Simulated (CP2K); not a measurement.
# C2H6Al (SMILES [CH3][Al][CH3]) at AM1

What is the vertical doublet–quartet gap of C2H6Al at AM1? 

The results are computed with CP2K 2026.2.

2 further runs of the same task are left out: 2 set aside as unsound or not needed.

## (1) Starting point

C2H6Al has 9 atoms, charge 0, and is taken as a doublet. As SMILES, `[CH3][Al][CH3]`. The coordinates come from a PBE0-D4/def2-TZVP relaxation.

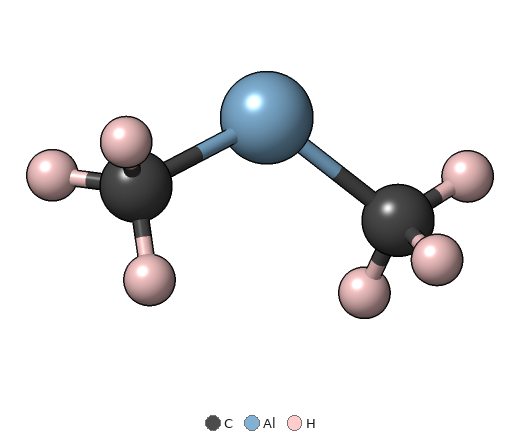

Viewed from a chosen angle; carbon dark grey, aluminium light blue, hydrogen pink.

## (2) The energy at AM1

Contents of mol.inp:

```
&GLOBAL
  PROJECT_NAME mol
  RUN_TYPE ENERGY
  PRINT_LEVEL MEDIUM
&END GLOBAL

&FORCE_EVAL
  METHOD QS
  &DFT
    MULTIPLICITY 2
    LSD T
    ! Quickstep
    &QS
      METHOD AM1
      EPS_DEFAULT 1.0E-10
      &SE
        &COULOMB
          CUTOFF [angstrom] 50
          RC_RANGE [angstrom] 0
        &END COULOMB
        &EXCHANGE
          CUTOFF [angstrom] 50
          RC_RANGE [angstrom] 0
        &END EXCHANGE
      &END SE
    &END QS
    &POISSON
      PERIODIC NONE
      POISSON_SOLVER ANALYTIC
    &END POISSON
    ! SCF settings
    &SCF
      SCF_GUESS ATOMIC
      EPS_SCF 1.0E-06
      MAX_SCF 30
      &OT
        MINIMIZER DIIS
        PRECONDITIONER FULL_ALL
      &END OT
      &OUTER_SCF
        EPS_SCF 1.0E-06
        MAX_SCF 5
      &END OUTER_SCF
    &END SCF
    &PRINT
      &MOMENTS
        PERIODIC F
        REFERENCE COM
        MAX_MOMENT 1
      &END MOMENTS
      &MO_CUBES
        NLUMO 3
        NHOMO -1
        WRITE_CUBE F
      &END MO_CUBES
      &HIRSHFELD OFF
      &END HIRSHFELD
    &END PRINT
  &END DFT
  &SUBSYS
    ! box in angstrom
    &CELL
      ABC 15.2 15.8 15.5
      PERIODIC NONE
    &END CELL
    &COORD
      C     -0.810700     1.130600    -0.941500
      Al     0.731000     0.705500     0.211900
      C      0.877300    -1.111400     0.957800
      H     -1.467800     0.264500    -1.069000
      H     -0.481900     1.460900    -1.931900
      H     -1.401500     1.950000    -0.519700
      H      0.915300    -1.838200     0.137400
      H     -0.021800    -1.337900     1.543500
      H      1.748700    -1.270300     1.594400
    &END COORD
    &TOPOLOGY
      &CENTER_COORDINATES
      &END CENTER_COORDINATES
    &END TOPOLOGY
  &END SUBSYS
&END FORCE_EVAL
```

Launch:

```bash
$ OMP_NUM_THREADS=1 cp2k.psmp -i mol.inp -o mol.out
```

The log of the run:

```text
CP2K| version string:                                       CP2K version 2026.2
[...]
 GLOBAL| Method name                                                        CP2K
[...]
 GLOBAL| Run type                                                         ENERGY
[...]
                             - Atoms:                                          9
[...]
                             - Spherical basis functions:                     18
[...]
 Number of electrons:                                                          9
[...]
     1 OT DIIS     0.15E+00    0.1     0.23290925       -10.5664249728 -1.06E+01
[...]
    11 OT DIIS     0.15E+00    0.0     0.00000097       -14.2186997550 -1.34E-10
  *** SCF run converged in    11 steps ***
  Core-core repulsion energy [eV]:                            697.58207427288994
  Core Hamiltonian energy [eV]:                              -578.32899056429790
  Two-electron integral energy [eV]:                        -1012.32716136535430
  Electronic energy [eV]:                                   -1084.49257124697488
  Total energy [eV]:                                         -386.91049697408505
  Atomic reference energy [eV]:                               388.25509802599464
  Heat of formation [kcal/mol]:                                31.00723932908049
[...]
 SE_DIPOLE| Moment [Debye]          0.22175824       0.17414868       0.08224885
 SE_DIPOLE| Derivative [a.u.]       0.00000000       0.00000000       0.00000000
 *** WARNING in qs_scf_post_se.F:140 :: Printing of MO cube files not ***
 *** implemented for Semi-Empirical method.                           ***
 ENERGY| Total FORCE_EVAL ( QS ) energy [hartree]            -14.218699754987398
[...]
```

It took 3 s on 1 thread of Intel Xeon at 2.50GHz (Skylake/Cascade Lake), shared host; peak memory 0.19 GiB.

## (3) The quartet at the same level

Contents of qs.inp:

```
&GLOBAL
  PROJECT qs
  RUN_TYPE ENERGY
  PRINT_LEVEL MEDIUM
&END

&FORCE_EVAL
  METHOD Quickstep
  &DFT
    CHARGE 0
    MULTIPLICITY 4
    LSD T
    &QS
      METHOD AM1
      EPS_DEFAULT 1.0E-10
      &SE
        &COULOMB
          CUTOFF [angstrom] 50
          RC_RANGE [angstrom] 0
        &END
        &EXCHANGE
          CUTOFF [angstrom] 50
          RC_RANGE [angstrom] 0
        &END
      &END
    &END
    &POISSON
      PERIODIC NONE
      POISSON_SOLVER ANALYTIC
    &END
    &SCF
      SCF_GUESS ATOMIC
      EPS_SCF 1.0E-06
      MAX_SCF 30
      &OT ON
        MINIMIZER DIIS
        PRECONDITIONER FULL_ALL
      &END
      &OUTER_SCF
        EPS_SCF 1.0E-06
        MAX_SCF 5
      &END
    &END
    &PRINT
      &MOMENTS
        PERIODIC F
        REFERENCE COM
        MAX_MOMENT 1
      &END
      &MO_CUBES
        NLUMO 3
        NHOMO -1
        WRITE_CUBE F
      &END
      &HIRSHFELD OFF
      &END
    &END
  &END
  &SUBSYS
    &CELL
      ABC [angstrom] 15.2 15.8 15.5
      PERIODIC NONE
    &END
    &COORD
      C     -0.810700     1.130600    -0.941500
      Al     0.731000     0.705500     0.211900
      C      0.877300    -1.111400     0.957800
      H     -1.467800     0.264500    -1.069000
      H     -0.481900     1.460900    -1.931900
      H     -1.401500     1.950000    -0.519700
      H      0.915300    -1.838200     0.137400
      H     -0.021800    -1.337900     1.543500
      H      1.748700    -1.270300     1.594400
    &END
    &TOPOLOGY
      &CENTER_COORDINATES
      &END
    &END
  &END
&END
```

Launch:

```bash
$ OMP_NUM_THREADS=1 cp2k.psmp -i qs.inp -o qs.out
```

The log of the run:

```text
CP2K| version string:                                       CP2K version 2026.2
[...]
 GLOBAL| Method name                                                        CP2K
[...]
 GLOBAL| Run type                                                         ENERGY
[...]
                             - Atoms:                                          9
[...]
                             - Spherical basis functions:                     18
[...]
 Number of electrons:                                                         10
[...]
     1 OT DIIS     0.15E+00    0.0     0.24861207       -10.6377174907 -1.06E+01
[...]
    16 OT DIIS     0.15E+00    0.0     0.00000097       -14.0838315393 -7.90E-10
  *** SCF run converged in    16 steps ***
  Core-core repulsion energy [eV]:                            697.58207427288994
  Core Hamiltonian energy [eV]:                              -566.94338874870368
  Two-electron integral energy [eV]:                        -1027.75846342435057
  Electronic energy [eV]:                                   -1080.82262046087885
  Total energy [eV]:                                         -383.24054618798903
  Atomic reference energy [eV]:                               388.25509802599464
  Heat of formation [kcal/mol]:                               115.63832167786721
[...]
 SE_DIPOLE| Moment [Debye]          1.85396435       1.74818648       0.57818713
 SE_DIPOLE| Derivative [a.u.]       0.00000000       0.00000000       0.00000000
 *** WARNING in qs_scf_post_se.F:140 :: Printing of MO cube files not ***
 *** implemented for Semi-Empirical method.                           ***
 ENERGY| Total FORCE_EVAL ( QS ) energy [hartree]            -14.083831539337581
[...]
```

Wall time 3.6 s (1 thread of Intel Xeon at 2.50GHz (Skylake/Cascade Lake), shared host); peak memory 0.18 GiB.

## (4) Results

At AM1:

```
                                        quantity           value
                           doublet: total energy    -14.21870 Eh
                          doublet: dipole moment          0.29 D
                      doublet: heat of formation   31.0 kcal/mol
                           quartet: total energy    -14.08383 Eh
                          quartet: dipole moment          2.61 D
                      quartet: heat of formation  115.6 kcal/mol
vertical energy of the quartet above the doublet        3.670 eV
```

In words: At this shape the quartet lies 3.67 eV (354 kJ/mol) above the doublet.
